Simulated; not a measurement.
# Simulated STM of Ag(110)-(1x2)-P, shortbridge site, part 2 of 3

What would an STM show on Ag(110)-(1x2)-P, shortbridge site at several biases?

Plane-wave DFT, PBE, built-in PAW (the session's first sound run).

So far, work function, upper face (eV): step 2 (relaxation) 5.23.

### Step 3. Band densities for the images

This step: plane-wave DFT, PBE, built-in PAW; Tersoff-Hamann images.

In the Tersoff-Hamann model the current follows the density of the states between the Fermi level and the bias, at the tip's place. That density is a faint tail, so the mesh is dense, empty bands are added and converged tightly, and narrow windows give the spectrum.

The input, input.yaml:

```yaml
crystal:
  lattice:
    - [8.18, 0.0, 0.0]
    - [0.0, 2.8920667351, 0.0]
    - [0.0, 0.0, 24.9086106999]
  atoms:
    - { symbol: Ag, position: [0.0, 0.0, 0.3412474546] }
    - { symbol: Ag, position: [0.5, 0.0, 0.3412474546] }
    - { symbol: Ag, position: [0.25, 0.5, 0.3993010083] }
    - { symbol: Ag, position: [0.75, 0.5, 0.3993010083] }
    - { symbol: Ag, position: [0.0, 0.0, 0.4607985528] }
    - { symbol: Ag, position: [0.5, 0.0, 0.4596071679] }
    - { symbol: Ag, position: [0.2500919562, 0.5, 0.5195871274] }
    - { symbol: Ag, position: [0.7499080438, 0.5, 0.5195871274] }
    - { symbol: Ag, position: [0.0, 0.0, 0.5795329991] }
    - { symbol: Ag, position: [0.5, 0.0, 0.5763200695] }
    - { symbol: P, position: [0.0, 0.5, 0.6599193889] }
kpoints:
  mp_grid: { grid: [8, 20, 1] }
hamiltonian:
  xc: pbe
scf:
  occupations: { method: fermi_dirac, width: 0.05 }
  convergence: { dr2_threshold: 1.0e-09 }
  n_extra_bands: 23
efield:
  axis: 3
  dipole_correction: true
  ramp_position: 0.97
  ramp_width: 0.06
output:
  band_densities:
    - { e_range: [-0.1, 0] }
    - { e_range: [-0.5, 0] }
    - { e_range: [-1.0, 0] }
    - { e_range: [0, 0.1] }
    - { e_range: [0, 0.5] }
    - { e_range: [0, 1.0] }
    - { e_range: [-2.0, -1.8] }
    - { e_range: [-1.8, -1.6] }
    - { e_range: [-1.6, -1.4] }
    - { e_range: [-1.4, -1.2] }
    - { e_range: [-1.2, -1.0] }
    - { e_range: [-1.0, -0.8] }
    - { e_range: [-0.8, -0.6] }
    - { e_range: [-0.6, -0.4] }
    - { e_range: [-0.4, -0.2] }
    - { e_range: [-0.2, 0.0] }
    - { e_range: [0.0, 0.2] }
    - { e_range: [0.2, 0.4] }
    - { e_range: [0.4, 0.6] }
    - { e_range: [0.6, 0.8] }
    - { e_range: [0.8, 1.0] }
    - { e_range: [1.0, 1.2] }
    - { e_range: [1.2, 1.4] }
    - { e_range: [1.4, 1.6] }
    - { e_range: [1.6, 1.8] }
    - { e_range: [1.8, 2.0] }
  band_residual_tolerance: 0.0001
  dos: { projected: true, e_range: [-5, 4] }
  write_potential: true
  write_density: true
  volumetric_format: npy
```

On the command line:

```sh
> dft run input.yaml --threads 4 --pin off --max-ram 12288MiB --backend cpu --events-out ev --progress --plain --runs-dir out
```

Numbers of over 12 decimals in the logs are rounded to 6 here.

Output:

```text
[...]
Crystal: 11 atoms, lattice volume = 589.266 Å³
Basis set: ecut = 420 eV, 11501 PW (Γ)
Bands: 121, of which v1, the nominal top of the filled ones, is band 98 counted from 1 (97 counted from 0)
Symmetry: 4 space group operations
[...]
k-points: 55 of 160
[...]
SCF iter   1: F=—  HF=-76657.423556 eV  |F-HF|=—  |Δ(HF+E_count)|=         —  Δρ=2.30e-3  dr2=3.77e-1  ethr=1.77e-3  p=-0.117 e·Å  D=-3.60e-2 V/Å  ΔV_dip=0.90 eV  dr2_dipole=8.14e-2  V_vac-E_F(+/−)=4.99/4.10 eV  ⟨swp⟩=8.1  Hψ=29831  notcnv=0  defer=415
[...]
SCF iter  10: F=-76657.416835 eV  HF=-76657.416835 eV  |F-HF|=2.62e-10  |Δ(HF+E_count)|=   9.55e-9  Δρ=3.02e-7  dr2=8.02e-10  ethr=1.00e-12  p=-0.135 e·Å  D=-4.15e-2 V/Å  ΔV_dip=1.03 eV  dr2_dipole=3.49e-11  V_vac-E_F(+/−)=5.22/4.19 eV  ⟨swp⟩=20.6  Hψ=36558  notcnv=0
SCF 1 converged in 10 iterations: F = -76657.416835 eV  dr2 = 8.02e-10
[...]
SCF converged after 10 iterations
Free energy (F): -76657.416835 eV
[...]
Internal energy: -76657.374850 eV  (E = F + TS)
E sigma→0 (E₀):  -76657.395842 eV
Entropy (-TS):   -0.041986 eV (-3.817 meV/atom)
Fermi energy:    2.081986 eV
Dipole field:    D = -0.041538 V/Å  (p = -0.135266 e·Å, saw-weighted, corrected)
Work function:   Φ+ = 5.2237 eV   Φ− = 4.1891 eV
[...]
--- Band table (eV; the first three rows and the last of 55) ---
  k-point 0: bands = [... 94 lower, -0.7205, -0.1571, 0.1779, 0.3376, 1.3257, 1.4554, 2.7176, 2.8424, ... 19 higher]
  k-point 1: bands = [... 94 lower, -0.6275, -0.0714, 0.2753, 0.4264, 1.3895, 1.5312, 2.8133, 2.8917, ... 19 higher]
  k-point 2: bands = [... 94 lower, -0.4171, 0.0937, 0.5250, 0.6448, 1.5746, 1.7266, 3.0358, 3.0914, ... 19 higher]
  k-point 54: bands = [... 94 lower, 2.2384, 2.2502, 2.7166, 2.7781, 3.6324, 3.6405, 3.7985, 4.4553, ... 19 higher]
--- Band densities, each state counted as filled ---
  window                                       electrons  max residual (eV)  cut levels
  e_range: [-0.1, 0]                            0.512500             1.5e-6           0
  e_range: [-0.5, 0]                            1.850000             2.7e-6           0
  e_range: [-1, 0]                              3.750000             2.7e-6           0
  e_range: [0, 0.1]                             0.637500             1.8e-5           0
  e_range: [0, 0.5]                             2.312500             4.7e-5           0
  e_range: [0, 1]                               4.237500             4.7e-5           0
  e_range: [-2, -1.8]                           0.687500             1.6e-6           0
  e_range: [-1.8, -1.6]                         0.562500             1.4e-6           0
  e_range: [-1.6, -1.4]                         0.737500             1.4e-6           0
  e_range: [-1.4, -1.2]                         0.825000             1.4e-6           0
  e_range: [-1.2, -1]                           0.625000             1.4e-6           0
  e_range: [-1, -0.8]                           0.637500             1.4e-6           0
  e_range: [-0.8, -0.6]                         0.850000             1.4e-6           0
  e_range: [-0.6, -0.4]                         0.775000             1.6e-6           0
  e_range: [-0.4, -0.2]                         0.587500             1.3e-6           0
  e_range: [-0.2, 0]                            0.900000             2.7e-6           0
  e_range: [0, 0.2]                             1.012500             4.5e-5           0
  e_range: [0.2, 0.4]                           0.750000             4.7e-5           0
  e_range: [0.4, 0.6]                           0.875000             4.0e-5           0
  e_range: [0.6, 0.8]                           0.975000             3.3e-5           0
  e_range: [0.8, 1]                             0.625000             4.3e-5           0
  e_range: [1, 1.2]                             0.950000             3.9e-5           0
  e_range: [1.2, 1.4]                           0.725000             4.4e-5           0
  e_range: [1.4, 1.6]                           0.737500             2.4e-5           0
  e_range: [1.6, 1.8]                           0.850000             3.3e-5           0
  e_range: [1.8, 2]                             0.562500             3.4e-5           0
```

Elapsed: 2.1 min, on 4 threads of Intel Xeon Platinum 8375C at 2.90GHz (Ice Lake), shared host; peak memory 4.3 GiB; 8.1 min of CPU time.

The column dr2 measures how far the density is from self-consistency, as an energy; F and HF (Harris–Foulkes) agree once it is small.

This step gave:

* energy at zero smearing: -76657.3958 eV
* work function, upper face: 5.224 eV
* work function, lower face: 4.189 eV
* dipole along the normal: -0.1353 e·Å
* decay constant at -0.1 V: 1.293 Å⁻¹
* decay constant at -0.5 V: 1.311 Å⁻¹
* decay constant at -1 V: 1.323 Å⁻¹
* decay constant at +0.1 V: 1.317 Å⁻¹
* decay constant at +0.5 V: 1.302 Å⁻¹
* decay constant at +1 V: 1.279 Å⁻¹
* step between the vacuum levels: 1.035 eV

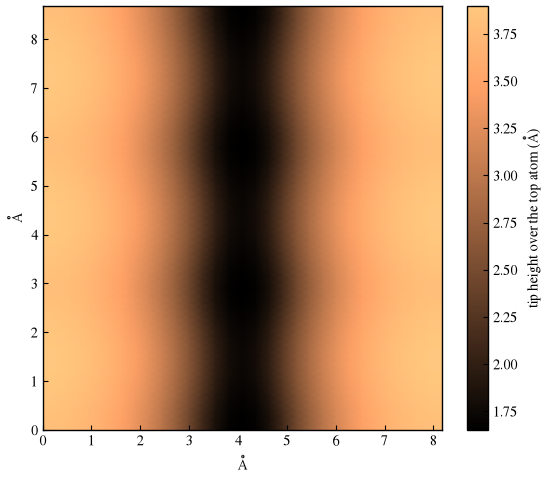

Tip height over the top atom over a1 and a2. Constant current at the density 3.311e-06 e/Å^3, sample bias +0.1 V. The cell is repeated, with its origin at the lower left corner.

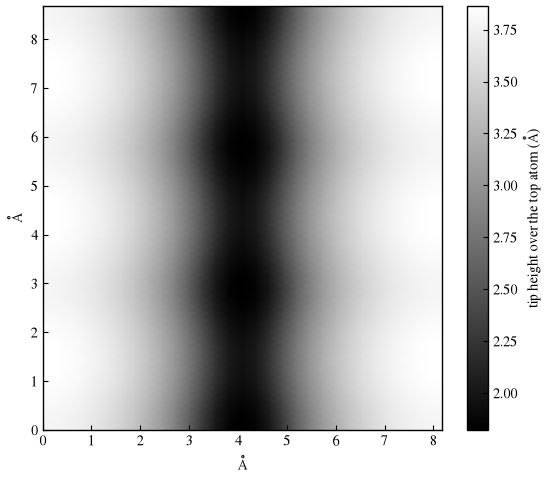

Tip height over the top atom over a1 and a2. Constant current at the density 9.352e-06 e/Å^3, sample bias +0.5 V. The cell is repeated, with its origin at the lower left corner.

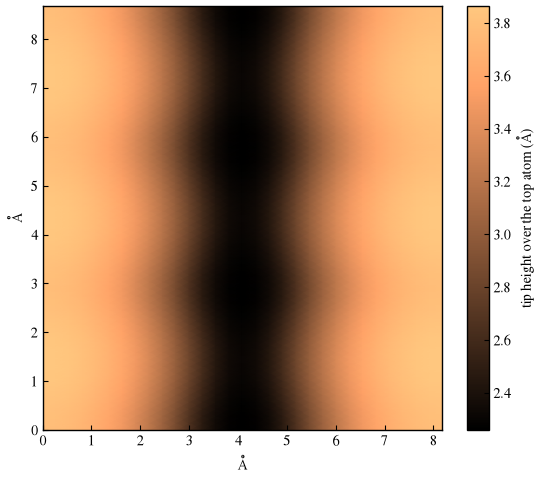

Tip height over the top atom over a1 and a2. Constant current at the density 1.721e-05 e/Å^3, sample bias +1 V. The cell is repeated, with its origin at the lower left corner.

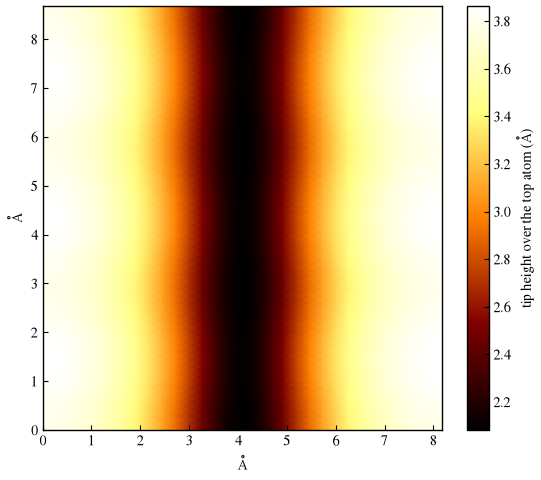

Tip height over the top atom over a1 and a2. Constant current at the density 1.715e-05 e/Å^3, sample bias -1 V. The cell is repeated, with its origin at the lower left corner.

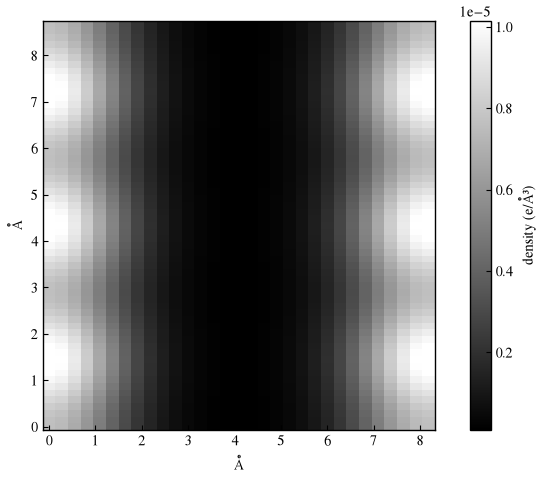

Density over a1 and a2. Constant height 3.5 Å over the top atom, sample bias +0.1 V. The cell is repeated, with its origin at the lower left corner.

Local density of states 4 A over the top atom against energy, zero at the Fermi level; values in e/(Å³ eV):

| energy (eV) | mean over the cell | over P (atom 11) | over Ag (atom 9) |
| --- | --- | --- | --- |
| -1.90 | 4.3e-6 | 1.3e-5 | 1.2e-5 |
| -1.70 | 2.6e-6 | 7.8e-6 | 6.6e-6 |
| -1.50 | 2.8e-6 | 7.2e-6 | 6.1e-6 |
| -1.30 | 3.4e-6 | 1.0e-5 | 7.2e-6 |
| -1.10 | 1.1e-6 | 1.9e-6 | 1.1e-6 |
| -0.90 | 2.1e-6 | 5.3e-6 | 3.9e-6 |
| -0.70 | 5.4e-6 | 1.4e-5 | 1.2e-5 |
| -0.50 | 4.3e-6 | 1.1e-5 | 7.8e-6 |
| -0.30 | 5.5e-6 | 1.4e-5 | 1.3e-5 |
| -0.10 | 5.5e-6 | 1.5e-5 | 1.2e-5 |
| -0.05 | 7.2e-6 | 1.9e-5 | 1.7e-5 |
| 0.05 | 8.9e-6 | 2.5e-5 | 2.0e-5 |
| 0.10 | 6.1e-6 | 1.7e-5 | 1.4e-5 |
| 0.30 | 4.2e-6 | 9.8e-6 | 8.9e-6 |
| 0.50 | 4.1e-6 | 9.4e-6 | 7.5e-6 |
| 0.70 | 5.0e-6 | 1.4e-5 | 1.1e-5 |
| 0.90 | 4.4e-6 | 1.1e-5 | 9.0e-6 |
| 1.10 | 7.5e-6 | 1.4e-5 | 1.5e-5 |
| 1.30 | 6.3e-6 | 1.2e-5 | 1.2e-5 |
| 1.50 | 5.7e-6 | 1.2e-5 | 9.0e-6 |
| 1.70 | 6.3e-6 | 1.5e-5 | 1.2e-5 |
| 1.90 | 3.4e-6 | 6.5e-6 | 4.9e-6 |

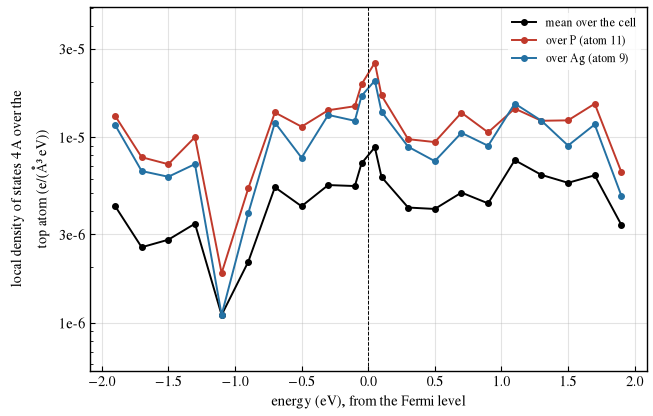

Local density of states 4 A over the top atom against energy.

States from -1 to 0 eV. Planar mean of the window's density against height over the top atom:

| height over the top atom (Å) | planar mean of the window's density (e/Å³) |
| --- | --- |
| 1.50 | 0.00317 |
| 1.75 | 0.00168 |
| 2.00 | 8.8e-4 |
| 2.25 | 4.6e-4 |
| 2.50 | 2.4e-4 |
| 2.75 | 1.2e-4 |
| 3.00 | 6.4e-5 |
| 3.25 | 3.3e-5 |
| 3.50 | 1.7e-5 |
| 3.75 | 8.8e-6 |
| 4.00 | 4.6e-6 |
| 4.25 | 2.4e-6 |
| 4.50 | 1.2e-6 |
| 4.75 | 6.3e-7 |
| 5.00 | 3.2e-7 |
| 5.25 | 1.7e-7 |
| 5.50 | 8.8e-8 |
| 5.75 | 4.6e-8 |
| 6.00 | 2.4e-8 |
| 6.25 | 1.3e-8 |
| 6.50 | 6.8e-9 |
| 6.75 | 3.7e-9 |

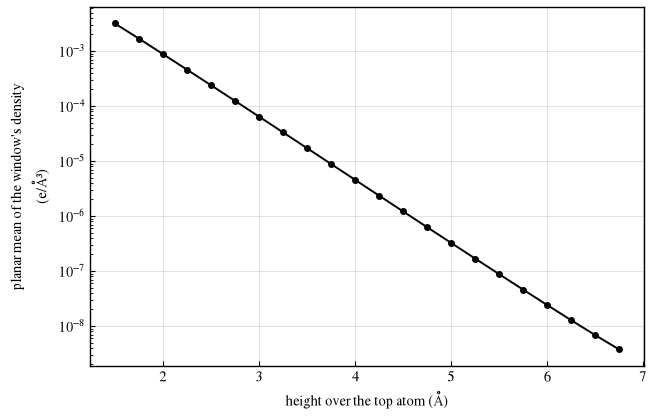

Planar mean of the window's density against height over the top atom.

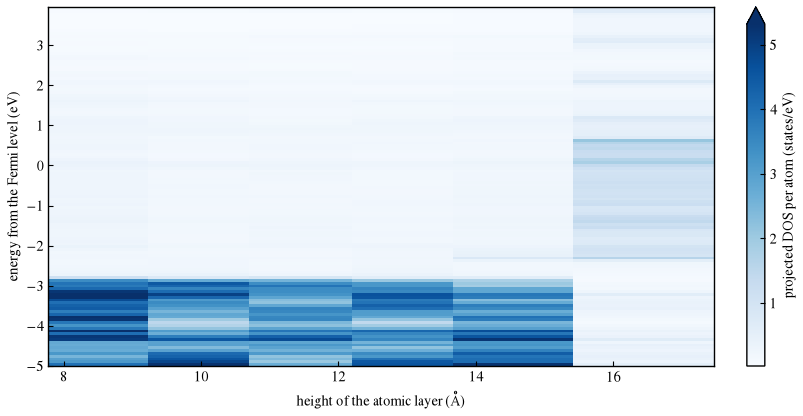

Projected DOS per atom over height of the atomic layer and energy from the Fermi level. Layers: Ag2 Ag2 Ag2 Ag2 Ag2 P from below.

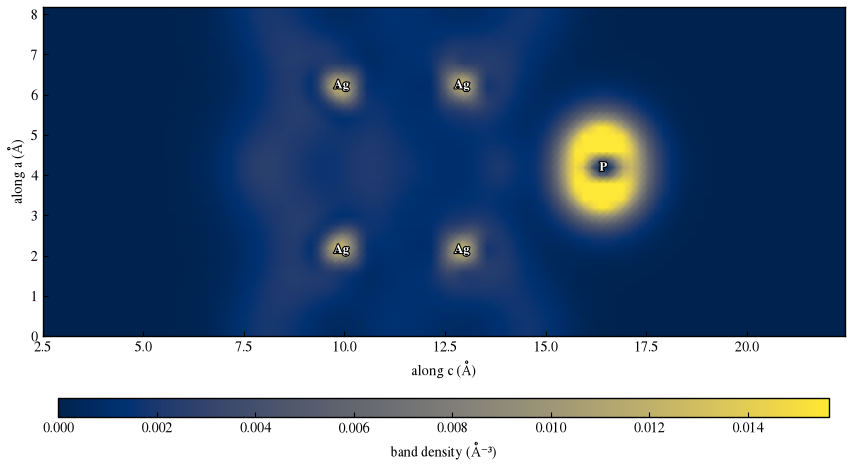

Band density in the ca plane at fractional y = 0.500, with atoms of Ag and P within 0.2 Å of it. The map starts off the cell's origin, so that atoms lie inside it. The far vacuum is left out of the map.

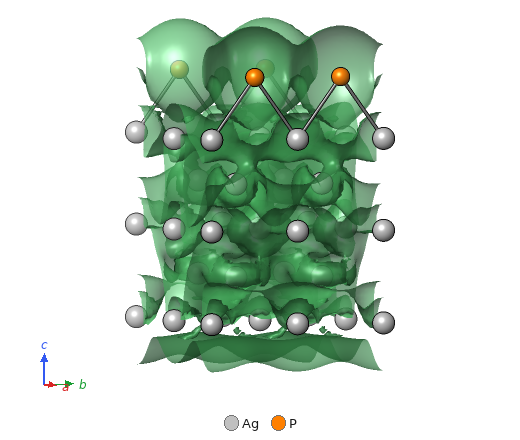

Surface of band density = 0.0016 Å⁻³, which holds about 70 % of the integral of its size. 1×2×1 cells are drawn.

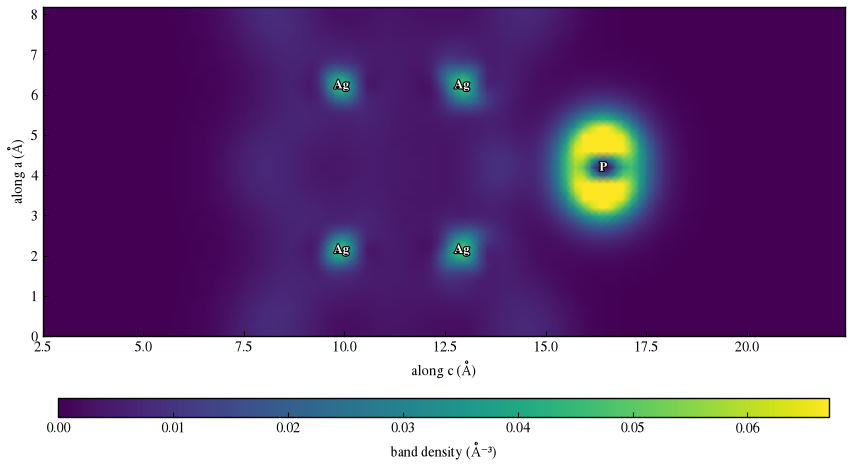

Band density in the ca plane at fractional y = 0.500, with atoms of Ag and P within 0.2 Å of it. The map starts off the cell's origin, so that atoms lie inside it. The far vacuum is left out of the map.

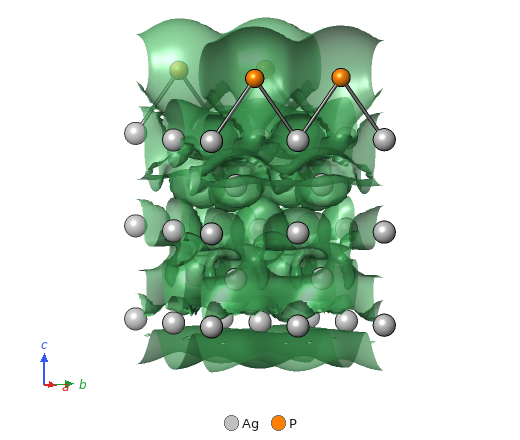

Surface of band density = 0.0054 Å⁻³, which holds about 70 % of the integral of its size. 1×2×1 cells are drawn.

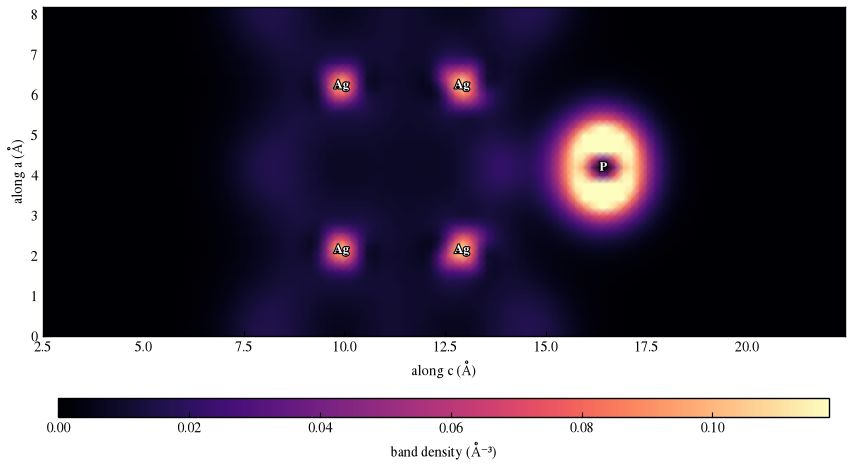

Band density in the ca plane at fractional y = 0.500, with atoms of Ag and P within 0.2 Å of it. The map starts off the cell's origin, so that atoms lie inside it. The far vacuum is left out of the map.

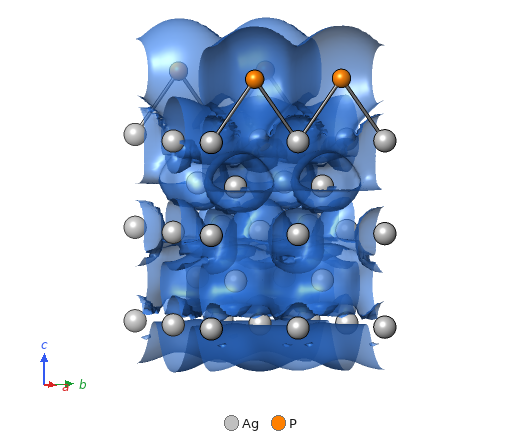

Surface of band density = 0.011 Å⁻³, which holds about 70 % of the integral of its size. 1×2×1 cells are drawn.

By hand: a state at energy E under a flat barrier decays with κ = 0.512 √(barrier in eV) Å⁻¹. For the window at +0.1 V the mean barrier is 5.22 − (+0.05) = 5.17 eV, so κ = 1.17 Å⁻¹ for states at the zone centre; the fit gives 1.32 Å⁻¹. It is larger, as for states with momentum along the surface, which decay faster.

Over the biases and setpoints the corrugation runs from 1.6 to 2.3 Å.

[end of part 2 of 3]

[Logs are printed without paths, hosts, clocks, repeated set-up lines and the standing remarks that a program may print on its own settings, such as how far it seeks lower states.]

[Hosts, paths, dates, database ids (printed as entryN), source tags and the programs' standing remarks are cut or masked in the printed files.]
